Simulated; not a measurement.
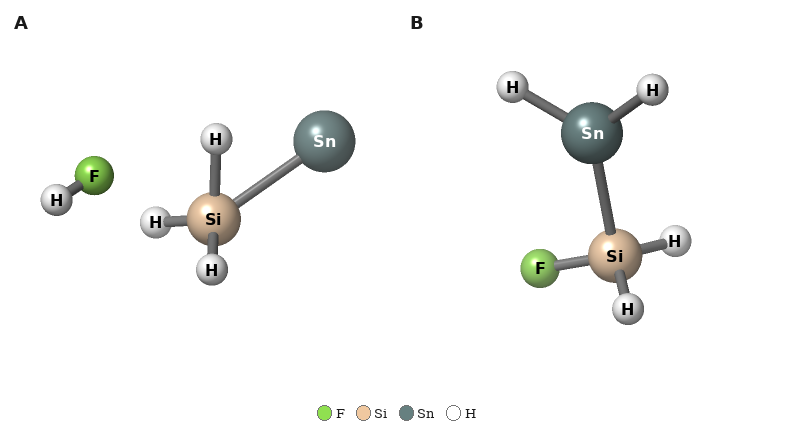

2 stationary structures of one formula. State: charge +1, singlet. Geometries: PBE-D4/def2-SVP. Electronic energies: PBE-D4/def2-SVP, without zero-point energy. No frequency run is at hand to confirm each as a minimum. Each is one conformer, not always the lowest.

Question: Rank them by energy, lowest first.

Answer: B is lowest (Cs); A lies 20.4 kcal/mol above it.

Time and hardware: of two timed runs behind this (inputs of 7 atoms), the shorter took 20 s of wall time and the longer 86 s, on 2 threads of Intel Xeon at 2.5 GHz. The hosts were shared, and the program was a development build.
